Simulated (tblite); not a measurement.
**C$_{6}$H$_{4}$BrS: geometry relaxation**

C$_{6}$H$_{4}$BrS, multiplicity 2, computed with GFN2-xTB geometry optimisation, gas phase (tblite 0.8.0).

It belongs to a series of runs on one base structure; here: X = H replaced by Br.

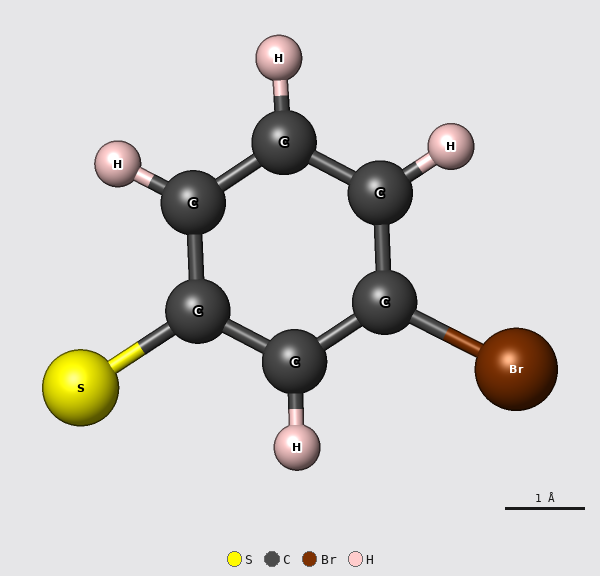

**Figure 1.** The starting structure (ball-and-stick view, seen on its broad side).

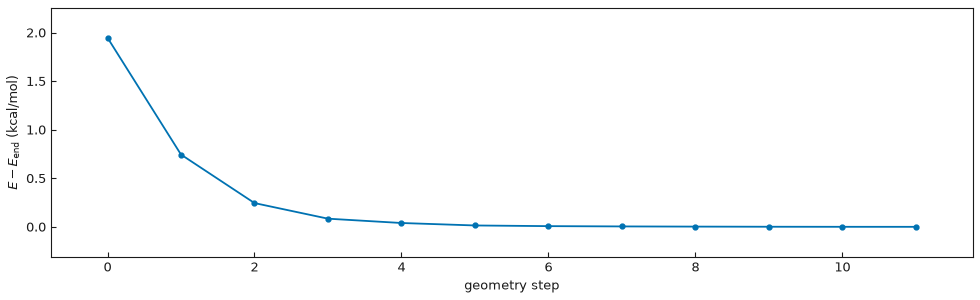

**Figure 2.** Progress of the relaxation, step by step (steps are counted from 0).

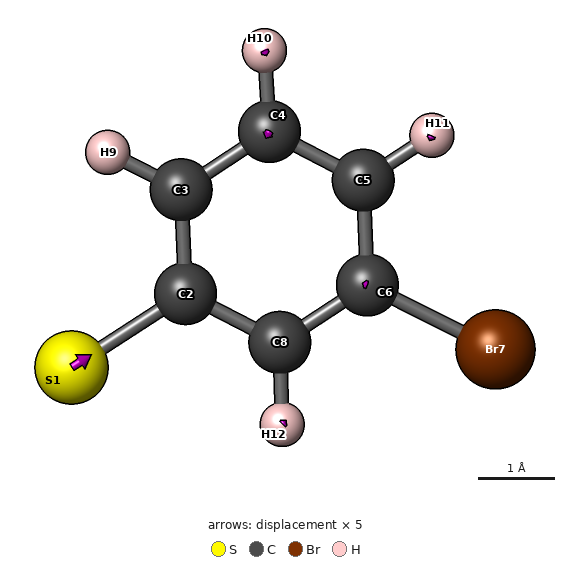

**Figure 3.** The starting structure with the displacements as pink arrows, magnified 5 times (ball-and-stick view, seen on its broad side). The two geometries are laid on each other by the best rigid fit. S1 moves most after the best rigid fit: 0.065 Å. Largest moves by element: S 0.065 Å, C 0.023 Å, H 0.018 Å, Br 0.010 Å. Among the contacts that change: S1–C2 1.795 → 1.721 Å, C3–C4 1.397 → 1.379 Å, C2–C3 1.383 → 1.401 Å, C3–H9 1.091 → 1.079 Å. The energy falls by 1.95 kcal/mol in 11 geometry steps. The largest force component goes from 1.1 to 0.007 eV/Å. (Atoms are counted from 1 in the order of the input.)

These pictures come from the run below.

**The input**
```
{"job": {"kind": "relax", "xc": "GFN2-xTB", "basis": "xTB"}, "charge": 0, "multiplicity": 2}
S     -2.447400    -1.981300     0.265100
C     -1.082300    -0.827100     0.104600
C     -1.312500     0.536800     0.086200
C     -0.257100     1.443200    -0.043200
C      1.050100     0.954300    -0.113000
C      1.279200    -0.420900    -0.090600
Br     3.060700    -1.063200    -0.208500
C      0.231200    -1.315000     0.033500
H     -2.335200     0.910500     0.150900
H     -0.457500     2.501100    -0.054100
H      1.871800     1.654200    -0.213300
H      0.400200    -2.393400     0.056300
```

The first line tells a small driver script what to run in tblite; the rest is the geometry in Å.

Launched with:
```bash
OMP_NUM_THREADS=1 python <driver script> task.json out
```

**Output**
```
step      E/eV     max force
  0    -603.12743    1.423
  1    -603.17959    0.939
  2    -603.20125    0.348
  3    -603.20822    0.295
  4    -603.21015    0.123
  5    -603.21125    0.075
  6    -603.21155    0.043
  7    -603.21168    0.030
  8    -603.21176    0.028
  9    -603.21182    0.018
 10    -603.21185    0.011
 11    -603.21186    0.008
```

**Trajectory as extended XYZ (Å, eV, eV/Å), 12 frames, from step=0 to step=11**
```
12
Properties=species:S:1:pos:R:3:forces:R:3 step=0 energy=-603.12743
S    -2.4474   -1.9813    0.2651    1.0820   0.9140  -0.1400
C    -1.0823   -0.8271    0.1046   -0.4330  -1.0970   0.2200
C    -1.3125    0.5368    0.0862   -0.2200   0.9510  -0.1440
C    -0.2571    1.4432   -0.0432    0.0590  -1.0010   0.2000
C     1.0501    0.9543   -0.1130   -0.3440   0.3320  -0.1330
C     1.2792   -0.4209   -0.0906   -0.3870   0.1870   0.1050
Br    3.0607   -1.0632   -0.2085    0.0400  -0.0360   0.0020
C     0.2312   -1.3150    0.0335   -0.1390  -0.3410  -0.0880
H    -2.3352    0.9105    0.1509    0.3160  -0.1470  -0.0150
H    -0.4575    2.5011   -0.0541    0.0650   0.0050  -0.0320
H     1.8718    1.6542   -0.2133   -0.0460  -0.1860   0.0350
H     0.4002   -2.3934    0.0563    0.0060   0.4180  -0.0100
12
Properties=species:S:1:pos:R:3:forces:R:3 step=1 energy=-603.17959
S    -2.4320   -1.9682    0.2631    0.7140   0.6020  -0.0940
C    -1.0884   -0.8428    0.1077   -0.2430   0.0690   0.1270
C    -1.3156    0.5504    0.0842   -0.0040  -0.5120  -0.0680
C    -0.2562    1.4289   -0.0403   -0.2480   0.1640   0.1310
C     1.0452    0.9591   -0.1149    0.1270  -0.1740  -0.1060
C     1.2737   -0.4182   -0.0891   -0.2990   0.1370   0.0720
Br    3.0613   -1.0637   -0.2084   -0.0520   0.0040   0.0090
C     0.2292   -1.3198    0.0322   -0.1530   0.0630  -0.0680
H    -2.3306    0.9084    0.1507   -0.0020   0.0290  -0.0020
H    -0.4566    2.5012   -0.0545    0.1340  -0.3610  -0.0210
H     1.8711    1.6515   -0.2128   -0.0490  -0.1210   0.0260
H     0.4003   -2.3875    0.0562    0.0750   0.0990  -0.0070
12
Properties=species:S:1:pos:R:3:forces:R:3 step=2 energy=-603.20125
S    -2.4149   -1.9538    0.2608    0.2480   0.2150  -0.0360
C    -1.0946   -0.8469    0.1109    0.1720   0.3000   0.0370
C    -1.3167    0.5465    0.0824    0.0140  -0.3370  -0.0270
C    -0.2601    1.4268   -0.0372   -0.0670   0.0160   0.0680
C     1.0457    0.9578   -0.1173   -0.1070  -0.0420  -0.0450
C     1.2668   -0.4150   -0.0874   -0.1270  -0.0890   0.0340
Br    3.0606   -1.0638   -0.2083   -0.1160   0.0200   0.0140
C     0.2260   -1.3204    0.0307   -0.1140   0.1890  -0.0370
H    -2.3292    0.9082    0.1506   -0.0540   0.0290  -0.0020
H    -0.4541    2.4952   -0.0550    0.0710  -0.2200  -0.0120
H     1.8701    1.6486   -0.2122   -0.0020  -0.0710   0.0140
H     0.4015   -2.3838    0.0561    0.0830  -0.0110  -0.0070
12
Properties=species:S:1:pos:R:3:forces:R:3 step=3 energy=-603.20822
S    -2.4040   -1.9445    0.2593   -0.0100  -0.0040  -0.0030
C    -1.0933   -0.8444    0.1128    0.1740   0.2380   0.0010
C    -1.3172    0.5414    0.0811   -0.0510   0.0080   0.0030
C    -0.2620    1.4242   -0.0347   -0.0390  -0.0180   0.0240
C     1.0427    0.9576   -0.1190   -0.0440  -0.0650  -0.0120
C     1.2620   -0.4158   -0.0861    0.0230  -0.0100  -0.0050
Br    3.0582   -1.0635   -0.2080   -0.1350   0.0210   0.0150
C     0.2227   -1.3175    0.0294    0.0680  -0.0260  -0.0140
H    -2.3292    0.9084    0.1505   -0.0250  -0.0080  -0.0050
H    -0.4520    2.4897   -0.0554    0.0220  -0.1120  -0.0050
H     1.8697    1.6462   -0.2117   -0.0240  -0.0700   0.0100
H     0.4035   -2.3823    0.0559    0.0430   0.0480  -0.0080
12
Properties=species:S:1:pos:R:3:forces:R:3 step=4 energy=-603.21015
S    -2.4015   -1.9423    0.2589   -0.0150  -0.0090  -0.0010
C    -1.0904   -0.8403    0.1132    0.1040   0.0540   0.0000
C    -1.3183    0.5407    0.0809   -0.0370   0.1170   0.0090
C    -0.2631    1.4231   -0.0337    0.0090  -0.0380   0.0050
C     1.0414    0.9564   -0.1196   -0.0430  -0.0270   0.0000
C     1.2613   -0.4159   -0.0859    0.0520  -0.0170  -0.0140
Br    3.0555   -1.0631   -0.2077   -0.0980   0.0120   0.0120
C     0.2232   -1.3176    0.0289    0.0630   0.0120  -0.0050
H    -2.3295    0.9082    0.1504   -0.0420  -0.0100  -0.0040
H    -0.4512    2.4866   -0.0556    0.0040  -0.0370  -0.0030
H     1.8692    1.6444   -0.2114   -0.0320  -0.0660   0.0080
H     0.4046   -2.3810    0.0557    0.0350   0.0090  -0.0070
12
Properties=species:S:1:pos:R:3:forces:R:3 step=5 energy=-603.21125
S    -2.3997   -1.9406    0.2586    0.0080   0.0060  -0.0020
C    -1.0869   -0.8371    0.1136   -0.0040  -0.0280   0.0010
C    -1.3195    0.5423    0.0809   -0.0150   0.0720   0.0150
C    -0.2636    1.4220   -0.0330    0.0230  -0.0080  -0.0080
C     1.0398    0.9551   -0.1200   -0.0080  -0.0170   0.0070
C     1.2617   -0.4164   -0.0861    0.0570   0.0120  -0.0190
Br    3.0519   -1.0627   -0.2072   -0.0340  -0.0050   0.0070
C     0.2245   -1.3170    0.0284    0.0340  -0.0120   0.0040
H    -2.3307    0.9080    0.1502   -0.0570  -0.0040  -0.0020
H    -0.4505    2.4839   -0.0558   -0.0020   0.0270  -0.0030
H     1.8682    1.6419   -0.2111   -0.0250  -0.0460   0.0050
H     0.4060   -2.3802    0.0554    0.0250   0.0020  -0.0060
12
Properties=species:S:1:pos:R:3:forces:R:3 step=6 energy=-603.21155
S    -2.3990   -1.9400    0.2585    0.0130   0.0080  -0.0020
C    -1.0860   -0.8362    0.1138   -0.0140  -0.0290   0.0010
C    -1.3201    0.5436    0.0811   -0.0100   0.0240   0.0150
C    -0.2635    1.4217   -0.0329    0.0020   0.0120  -0.0080
C     1.0393    0.9544   -0.1200    0.0060  -0.0050   0.0060
C     1.2628   -0.4163   -0.0864    0.0170  -0.0090  -0.0120
Br    3.0503   -1.0626   -0.2070    0.0030  -0.0130   0.0030
C     0.2255   -1.3171    0.0284    0.0120   0.0120   0.0050
H    -2.3321    0.9079    0.1501   -0.0430  -0.0030  -0.0020
H    -0.4503    2.4835   -0.0559    0.0020   0.0360  -0.0030
H     1.8675    1.6404   -0.2109   -0.0100  -0.0260   0.0020
H     0.4069   -2.3799    0.0553    0.0230  -0.0080  -0.0050
12
Properties=species:S:1:pos:R:3:forces:R:3 step=7 energy=-603.21168
S    -2.3986   -1.9397    0.2584    0.0110   0.0050  -0.0010
C    -1.0857   -0.8362    0.1138   -0.0110  -0.0010   0.0020
C    -1.3206    0.5444    0.0815   -0.0090  -0.0090   0.0110
C    -0.2635    1.4219   -0.0330   -0.0070   0.0160  -0.0040
C     1.0392    0.9539   -0.1199   -0.0060  -0.0050   0.0040
C     1.2635   -0.4165   -0.0868   -0.0020  -0.0020  -0.0070
Br    3.0496   -1.0628   -0.2068    0.0220  -0.0170   0.0010
C     0.2261   -1.3168    0.0284   -0.0080  -0.0030   0.0040
H    -2.3335    0.9078    0.1501   -0.0230  -0.0060  -0.0020
H    -0.4502    2.4839   -0.0560    0.0070   0.0290  -0.0030
H     1.8670    1.6393   -0.2108    0.0080  -0.0080   0.0000
H     0.4078   -2.3799    0.0551    0.0180   0.0010  -0.0050
12
Properties=species:S:1:pos:R:3:forces:R:3 step=8 energy=-603.21176
S    -2.3982   -1.9395    0.2583    0.0040  -0.0010  -0.0010
C    -1.0857   -0.8362    0.1139    0.0000   0.0130   0.0030
C    -1.3210    0.5448    0.0819   -0.0050  -0.0110   0.0050
C    -0.2636    1.4223   -0.0331   -0.0190   0.0130   0.0000
C     1.0389    0.9536   -0.1198   -0.0040   0.0030   0.0010
C     1.2639   -0.4166   -0.0872   -0.0170  -0.0080  -0.0010
Br    3.0497   -1.0633   -0.2067    0.0230  -0.0160   0.0010
C     0.2263   -1.3168    0.0286   -0.0090   0.0000   0.0010
H    -2.3346    0.9076    0.1500   -0.0060  -0.0090  -0.0020
H    -0.4500    2.4847   -0.0561    0.0090   0.0150  -0.0030
H     1.8669    1.6386   -0.2107    0.0100  -0.0020   0.0000
H     0.4085   -2.3799    0.0549    0.0140   0.0020  -0.0040
12
Properties=species:S:1:pos:R:3:forces:R:3 step=9 energy=-603.21182
S    -2.3978   -1.9393    0.2583   -0.0020  -0.0050   0.0000
C    -1.0857   -0.8360    0.1140    0.0060   0.0170   0.0040
C    -1.3215    0.5451    0.0824   -0.0040  -0.0070   0.0000
C    -0.2640    1.4228   -0.0333   -0.0100   0.0080   0.0040
C     1.0387    0.9534   -0.1197   -0.0120   0.0030  -0.0020
C     1.2639   -0.4169   -0.0875   -0.0150   0.0030   0.0030
Br    3.0502   -1.0640   -0.2066    0.0140  -0.0110   0.0000
C     0.2263   -1.3168    0.0287   -0.0100  -0.0040  -0.0010
H    -2.3357    0.9073    0.1499    0.0070  -0.0110  -0.0010
H    -0.4496    2.4858   -0.0562    0.0090   0.0010  -0.0030
H     1.8670    1.6379   -0.2107    0.0100   0.0020  -0.0010
H     0.4095   -2.3798    0.0546    0.0070   0.0040  -0.0030
12
Properties=species:S:1:pos:R:3:forces:R:3 step=10 energy=-603.21185
S    -2.3976   -1.9393    0.2582   -0.0040  -0.0060   0.0010
C    -1.0857   -0.8357    0.1141    0.0030   0.0100   0.0040
C    -1.3218    0.5452    0.0827    0.0030   0.0020  -0.0030
C    -0.2644    1.4231   -0.0332   -0.0070   0.0010   0.0040
C     1.0383    0.9534   -0.1196   -0.0030   0.0070  -0.0030
C     1.2637   -0.4169   -0.0876   -0.0090   0.0020   0.0040
Br    3.0507   -1.0645   -0.2065    0.0020  -0.0050   0.0010
C     0.2262   -1.3169    0.0287   -0.0020   0.0000  -0.0030
H    -2.3362    0.9069    0.1498    0.0060  -0.0090   0.0000
H    -0.4493    2.4863   -0.0564    0.0070  -0.0030  -0.0020
H     1.8672    1.6375   -0.2107    0.0020   0.0000   0.0000
H     0.4101   -2.3797    0.0544    0.0020   0.0020  -0.0030
12
Properties=species:S:1:pos:R:3:forces:R:3 step=11 energy=-603.21186
S    -2.3976   -1.9394    0.2582   -0.0020  -0.0040   0.0010
C    -1.0857   -0.8355    0.1143    0.0010   0.0000   0.0030
C    -1.3219    0.5452    0.0827    0.0010   0.0020  -0.0020
C    -0.2646    1.4233   -0.0332    0.0030   0.0010   0.0020
C     1.0381    0.9535   -0.1196   -0.0020   0.0020  -0.0020
C     1.2635   -0.4169   -0.0876   -0.0010   0.0050   0.0030
Br    3.0509   -1.0648   -0.2065   -0.0050  -0.0020   0.0010
C     0.2261   -1.3169    0.0287   -0.0010   0.0010  -0.0020
H    -2.3362    0.9066    0.1498    0.0030  -0.0070   0.0000
H    -0.4491    2.4865   -0.0565    0.0040  -0.0020  -0.0020
H     1.8673    1.6374   -0.2107    0.0000   0.0000   0.0000
H     0.4103   -2.3797    0.0543    0.0000   0.0010  -0.0020
```

**Results in brief**

```tsv
quantity	value
outcome	converged
total energy	−603.2119 eV
hardware	1 CPU thread, shared host
peak memory	0.17 GiB
```

Time and hardware: the GFN2-xTB geometry optimisation behind this (12 atoms in its input) took 0.08 s of wall time on one thread of Arm Neoverse V2. The machine was shared with other jobs, which can slow a run.
